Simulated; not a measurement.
# From PBEsol to G0W0: Ge7H2 (hydrogen-terminated (110) film, 7 layers)

Wanted: the fundamental gap of Ge7H2 (hydrogen-terminated (110) film, 7 layers) with a many-body correction, and what it costs.

Method: PBEsol, then G0W0 on it, plane waves, PAW.

**1. The structure**

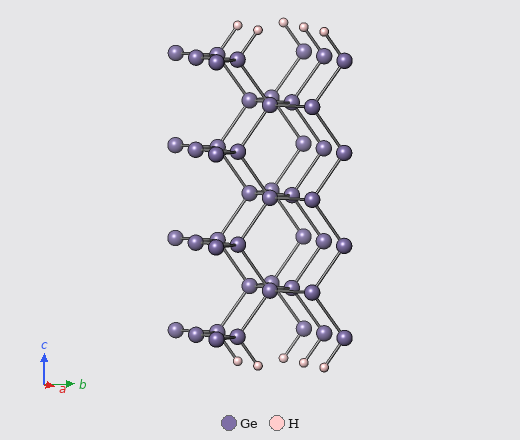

The starting structure, seen from the side, with the c axis up (germanium purple, hydrogen pink). 2×1×1 cells are drawn. Some periodic images of atoms are drawn too.

The cell holds 18 atoms: 14 Ge and 4 H. Its edges and angles: a = 4.001 Å, b = 5.658 Å, c = 52.200 Å, α = 90.0°, β = 90.0°, γ = 90.0°. It derives from Ge. Vacuum lies along c.

The structure was relaxed with PBEsol (ions only). The runs that relaxed it are not among those shown. The Coulomb interaction is cut off across the vacuum.

**2. Bands along the symmetry lines**

The cheap functional maps the bands first; the places of the edges decide which points the dearer methods must see.

This step: DFT, PBEsol, plane waves, PAW; PAW set soft_1.

File input.yaml:

```yaml
crystal:
  lattice:
    - [4.000810168, 0.0, 0.0]
    - [0.0, 5.658, 0.0]
    - [0.0, 0.0, 52.2]
  atoms:
    - { symbol: Ge, position: [0.0, 0.002935227, 0.3854004687] }
    - { symbol: Ge, position: [0.0, 0.7500073154, 0.423252716] }
    - { symbol: Ge, position: [0.5, 0.4999926846, 0.423252716] }
    - { symbol: Ge, position: [0.5, 0.247064773, 0.3854004687] }
    - { symbol: Ge, position: [0.0, -0.0002189843, 0.4615857768] }
    - { symbol: Ge, position: [0.0, 0.7502259622, 0.5] }
    - { symbol: Ge, position: [0.5, 0.4997740378, 0.5] }
    - { symbol: Ge, position: [0.5, 0.2502189843, 0.4615857768] }
    - { symbol: Ge, position: [0.0, -0.0002189843, 0.5384142232] }
    - { symbol: Ge, position: [0.0, 0.7500073154, 0.576747284] }
    - { symbol: Ge, position: [0.5, 0.4999926846, 0.576747284] }
    - { symbol: Ge, position: [0.5, 0.2502189843, 0.5384142232] }
    - { symbol: Ge, position: [0.0, 0.002935227, 0.6145995313] }
    - { symbol: Ge, position: [0.5, 0.247064773, 0.6145995313] }
    - { symbol: H, position: [0.0, 0.8436491525, 0.3611881682] }
    - { symbol: H, position: [0.5, 0.4063508475, 0.3611881682] }
    - { symbol: H, position: [0.0, 0.8436491525, 0.6388118318] }
    - { symbol: H, position: [0.5, 0.4063508475, 0.6388118318] }
  periodic: [true, true, false]
kpoints:
  mp_grid: { grid: [6, 4, 1] }
  band_path:
    path: [[0, 0, 0], [0.5, 0, 0], [0.5, 0.5, 0], [0, 0.5, 0], [0, 0, 0]]
    npoints: 10
hamiltonian:
  xc: pbesol
  pseudopotentials: { kind: paw, paw: { folder: soft_1 }, xc_functional: pbe }
scf:
  occupations: { method: fermi_dirac, width: 0.02 }
  n_extra_bands: 10
output:
  eigenvalues: true
  write_density: true
  write_potential: true
  elf: true
  volumetric_format: npy
```

Command:

```bash
dft run input.yaml --threads 3 --pin off --max-ram 92160MiB --backend cuda --events-out ev --progress --plain --runs-dir out --devices 1 --max-vram 13GiB
```

Numbers of over 12 decimals in the logs are rounded to 6 here.

Log:

```text
scf.n_extra_bands = 10 over 100 filled bands (N_el = 200.0): the run solves 110 bands
GPUs: using 1 of 1 available (devices: 1).
Engine: dft, x86_64-unknown-linux-gnu
Pseudopotentials: kind: paw
Pseudopotential: Ge, paw, valence charge 14, recommended cutoff 420 eV (normal), soft_1/Ge.paw
Pseudopotential: H, paw, valence charge 1, recommended cutoff 420 eV (normal), soft_1/H.paw
Functional definition: PBEsol
  exchange = pbesol_x
  correlation = pbesol_c
device memory: the entry about to start is reckoned to put 8.8 GiB on a device that reports 57.4 GiB free (of which the cap on the GPU budget leaves the run 13.0 GiB)
GPU FFT provider: cuFFT
GPU libraries: cuBLAS 13.8.2, cuFFT 12.4.0, cuSOLVER 12.3.4
Crystal: 18 atoms, lattice volume = 1181.630 Å³
Basis set: ecut = 420 eV, 23197 PW (Γ)
Bands: 110, of which v1, the nominal top of the filled ones, is band 100 counted from 1 (99 counted from 0)
Symmetry: 8 space group operations
Space group: Pmma (ITA 51), of the structure as read, at distance tolerance 1.1e-4 Å
k-points: 12 of 24
Non-local potential: Ge, projectors of the file, l = 0: 2, l = 1: 2, l = 2: 3, l = 3: 1
Non-local potential: H, projectors of the file, l = 0: 2, l = 1: 1
PAW form: soft (Blöchl's): semilocal exchange-correlation on the pseudo side does not see the compensation charge
PAW frozen core: Ge, regenerated for the run's functional, and the local potential with it (the file was generated under x = pbe(κ = 0.804, μ = 0.219515), c = pbe(β = 0.066725))
PAW one-centre angular grid: Ge, 590 points (default); XC on 64 Gauss nodes
PAW one-centre angular grid: H, 110 points (default); XC on 64 Gauss nodes
Initial density: superposition of atomic densities (neutral atoms: chi_scale 0, normalization atom)
Initial wavefunctions: pseudopotential atomic-orbital guess
GPU buffer pool allocated for 388800 grid points (all kernels)
GPU transforms: local potential and band sums: pruned to the plane-wave sphere, on 27×40×360
Functional: x = pbesol(κ = 0.804, μ = 0.123457), c = pbesol(β = 0.046)
iter 1 solved again at ethr=2.80e-3 eV; its pass at ethr=3.10e-3 eV (dr2=5.61e0 eV) is discarded
SCF iter   1: F=—  HF=-59611.780103 eV  |F-HF|=—  |Δ(HF+E_count)|=         —  Δρ=2.39e-2  dr2=5.57e0  ethr=2.80e-3  ⟨swp⟩=1.0  Hψ=7564  notcnv=0
preconditioner: auto → Resta (q_TF=auto, 2.029 Å⁻¹)  ε∞=1.5  [insulator: Δε(μ)=0.575 eV  Ē_g=20.984 eV  σ=0.020 eV  W_gap=1.00  n_scr=176 (ndim 8)  ℏωp=15.3 eV  f_vac=0.680  D(μ)=0.00/eV (n_scr^D=0)  ε∞_Penn≈1.5  vacuum switching on, ρ_ref=3.2e-2 e/Å³]
SCF iter   2: F=—  HF=-59610.704838 eV  |F-HF|=—  |Δ(HF+E_count)|=    1.08e0  Δρ=1.12e-2  dr2=1.26e0  ethr=2.78e-3  ⟨swp⟩=2.8  Hψ=1690  notcnv=0
SCF iter   3: F=—  HF=-59610.680543 eV  |F-HF|=—  |Δ(HF+E_count)|=   2.43e-2  Δρ=3.14e-3  dr2=2.03e0  ethr=6.28e-4  ⟨swp⟩=3.8  Hψ=2181  notcnv=0  defer=41
SCF iter   4: F=—  HF=-59610.454595 eV  |F-HF|=—  |Δ(HF+E_count)|=   2.26e-1  Δρ=1.32e-3  dr2=5.12e-2  ethr=6.28e-4  ⟨swp⟩=3.9  Hψ=1990  notcnv=0  defer=39
SCF iter   5: F=—  HF=-59610.449133 eV  |F-HF|=—  |Δ(HF+E_count)|=   5.46e-3  Δρ=6.69e-4  dr2=3.80e-3  ethr=2.56e-5  ⟨swp⟩=3.5  Hψ=2093  notcnv=0  defer=42
SCF iter   6: F=—  HF=-59610.449868 eV  |F-HF|=—  |Δ(HF+E_count)|=   7.35e-4  Δρ=2.08e-4  dr2=3.57e-4  ethr=1.90e-6  ⟨swp⟩=3.0  Hψ=1734  notcnv=0  defer=42
SCF iter   7: F=—  HF=-59610.449837 eV  |F-HF|=—  |Δ(HF+E_count)|=   3.14e-5  Δρ=4.83e-5  dr2=2.07e-5  ethr=1.78e-7  ⟨swp⟩=2.9  Hψ=1785  notcnv=0  defer=42
SCF iter   8: F=—  HF=-59610.450248 eV  |F-HF|=—  |Δ(HF+E_count)|=   4.12e-4  Δρ=1.35e-5  dr2=1.83e-6  ethr=1.04e-8  ⟨swp⟩=3.2  Hψ=2714  notcnv=0  defer=42
SCF iter   9: F=—  HF=-59610.450250 eV  |F-HF|=—  |Δ(HF+E_count)|=   2.08e-6  Δρ=4.40e-6  dr2=4.11e-7  ethr=9.17e-10  ⟨swp⟩=2.8  Hψ=2520  notcnv=0  defer=42
SCF iter  10: F=-59610.450250 eV  HF=-59610.450250 eV  |F-HF|=4.32e-8  |Δ(HF+E_count)|=   1.23e-7  Δρ=1.14e-6  dr2=4.65e-8  ethr=5.00e-11  ⟨swp⟩=14.2  Hψ=5176  notcnv=0
SCF 1 converged in 10 iterations: F = -59610.450250 eV  dr2 = 4.65e-8
  greatest PAW one-centre occupation: 0.998 electrons in one spin orbital (limit 2), on the Ge atom at site 13 (counted from 0), in its partial waves of l = 2
device memory: the entry about to start is reckoned to put 7.4 GiB on a device that reports 66.6 GiB free (of which the cap on the GPU budget leaves the run 12.9 GiB)
NSCF: frozen V_eff on 41 k-points
WARN: The output density's exchange-correlation potential varies sharply where the density is thin. Do not read a vacuum level from v_tot or v_xc, or from such a field of the output density. On a cell that repeats whose density bears no net charge and no dipole along the vacuum's axis use v_es (v_loc + v_h of the components); under efield.dipole_correction with no amplitude use v_es + v_field, which holds any externa [...]
SCF converged after 10 iterations
Free energy (F): -59610.450250 eV
Harris-Foulkes:  -59610.450250 eV  (|F-HF|=4.32e-8)
Internal energy: -59610.450250 eV  (E = F + TS)
E sigma→0 (E₀):  -59610.450250 eV
Entropy (-TS):   -0.000000 eV (-0.000 meV/atom)
Fermi energy:    -3.958331 eV
--- Per-component energies (eV) ---
  E_band       = -4618.020725
  E_kinetic    = 1350.815492
  E_local      = -1361738.310878  (includes V_loc(G=0)·N_el)
  E_nonlocal   = 3079.413897
  E_hartree    = 678870.929428
  E_xc         = -1027.264666
  E_vxc        = -953.940172  (∫ρ·V_xc dr)
  E_paw        = -27622.159538  (= ΣΔE_a)
  E_vpaw       = -4097.786984  (= ΣTr[D̂ρ^β])
  E_aug_tail   = -0.003320  (compensation charges beyond the density's cutoff)
  E_ewald      = 647463.278206
  E_core_change = 12.851129  (= ΣΔE_core)
  E_smearing   = -0.000000  (= −TS)
  E_closure    = -0.000000  (closes the sum)
  Σ components = -59610.450250   (vs F -59610.450250, Δ=0.00e0)
--- Band table (eV; the first three rows and the last of 12) ---
  k-point 0: bands = [... 96 lower, -5.0072, -4.6399, -4.5011, -4.1997, -3.3415, -3.3343, -3.0374, -2.8143, ... 6 higher]
  k-point 1: bands = [... 96 lower, -5.1955, -5.0057, -5.0004, -4.9755, -3.3171, -3.2834, -3.1956, -2.8285, ... 6 higher]
  k-point 2: bands = [... 96 lower, -5.6814, -5.6200, -5.6174, -5.5416, -3.7169, -3.5338, -3.0381, -2.7974, ... 6 higher]
  k-point 11: bands = [... 96 lower, -6.1227, -6.1227, -5.7638, -5.7638, -3.2942, -3.2942, -2.0101, -2.0101, ... 6 higher]
```

Elapsed: 15 s, on 1 × NVIDIA H100 80GB HBM3 (shared by 6 runs) with 3 threads of AMD EPYC 7R13 (Zen 3), shared host; peak memory 1.6 GiB; 13 s of CPU time.

In the SCF lines HF is the Harris–Foulkes energy and dr2 the Hartree energy of the density residual, in eV; the loop may stop once dr2 is under the threshold and the program's other checks hold. Hψ counts applications of the Hamiltonian.

This step gave:

* filled bands: 100
* gap: 0.4828 eV
* valence top at: Γ
* conduction bottom at: Y
* least direct gap: 0.8583 eV
* cell height: 52.2 Å
* thickness between outer atoms: 14.49 Å
* ionisation potential (top face): 4.200 eV
* electron affinity (top face): 3.717 eV

The gap is indirect, with the least direct gap 0.38 eV higher.

The electronic bands at the labelled points (eV, zero at the top of the highest nominally filled band):

| point | band 97 | band 98 | band 99 | band 100 | band 101 | band 102 | band 103 | band 104 |
| --- | --- | --- | --- | --- | --- | --- | --- | --- |
| Γ | -0.81 | -0.44 | -0.30 | 0.00 | 0.86 | 0.87 | 1.16 | 1.39 |
| X | -2.65 | -2.65 | -1.87 | -1.87 | 1.01 | 1.01 | 1.11 | 1.11 |
| S | -1.92 | -1.92 | -1.56 | -1.56 | 0.91 | 0.91 | 2.19 | 2.19 |
| Y | -1.48 | -1.42 | -1.42 | -1.34 | 0.48 | 0.67 | 1.16 | 1.40 |
| Γ | -0.81 | -0.44 | -0.30 | 0.00 | 0.86 | 0.87 | 1.16 | 1.39 |

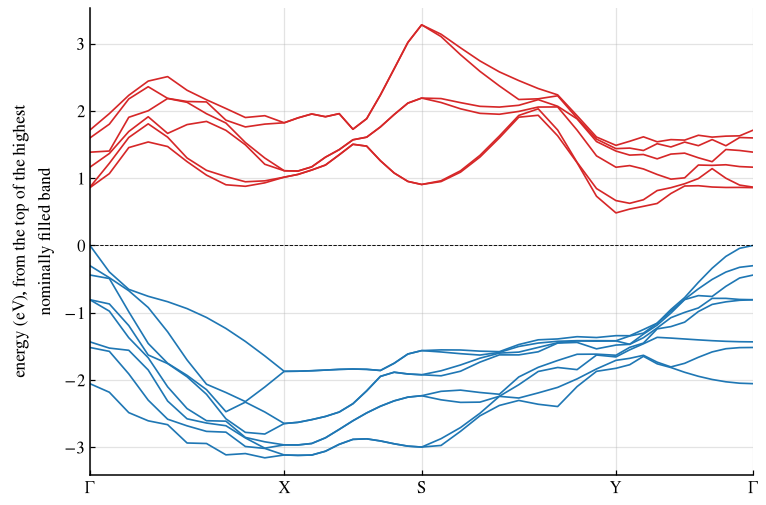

Electronic bands along the path; lines of filled and empty bands in two colours.

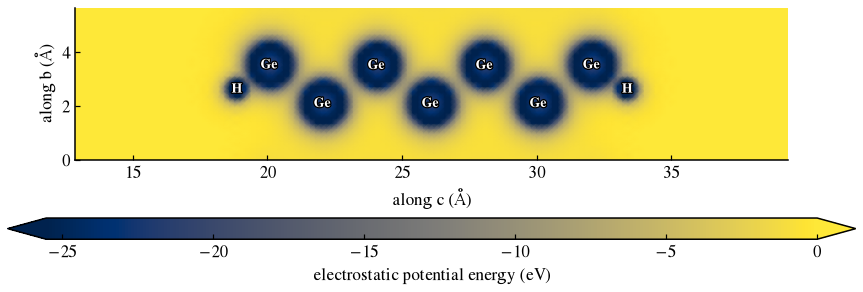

Electrostatic potential energy in the cb plane at fractional x = 0.000, with atoms of Ge and H within 0.2 Å of it. With pseudopotentials it is smooth inside the atoms' cores, unlike the true potential. The map starts off the cell's origin, so that atoms lie inside it. The far vacuum is left out of the map.

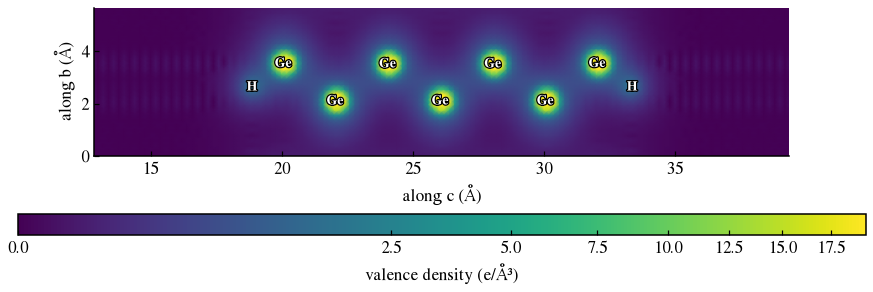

Valence density in the cb plane at fractional x = 0.000, with atoms of Ge and H within 0.2 Å of it. It is the smooth field of the valence electrons, not physical close to the nuclei. The map starts off the cell's origin, so that atoms lie inside it. The colour scale is stretched toward low values. The far vacuum is left out of the map.

[end of part 1 of 2]

[Paths, hosts, dates, memory and timing lines, banners, echoed tables and standing remarks are left out of the program output.]

[Logs are printed without paths, hosts, clocks, repeated set-up lines and the standing remarks that a program may print on its own settings, such as how far it seeks lower states.]

[Runs of the session that timed out or met a known fault of the program may be left out.]

[Cells called generated may have been cut or substituted from an entry of the Crystallography Open Database or the Materials Project.]

[Hosts, paths, dates, database ids (printed as entryN), source tags and the programs' standing remarks are cut or masked in the printed files.]
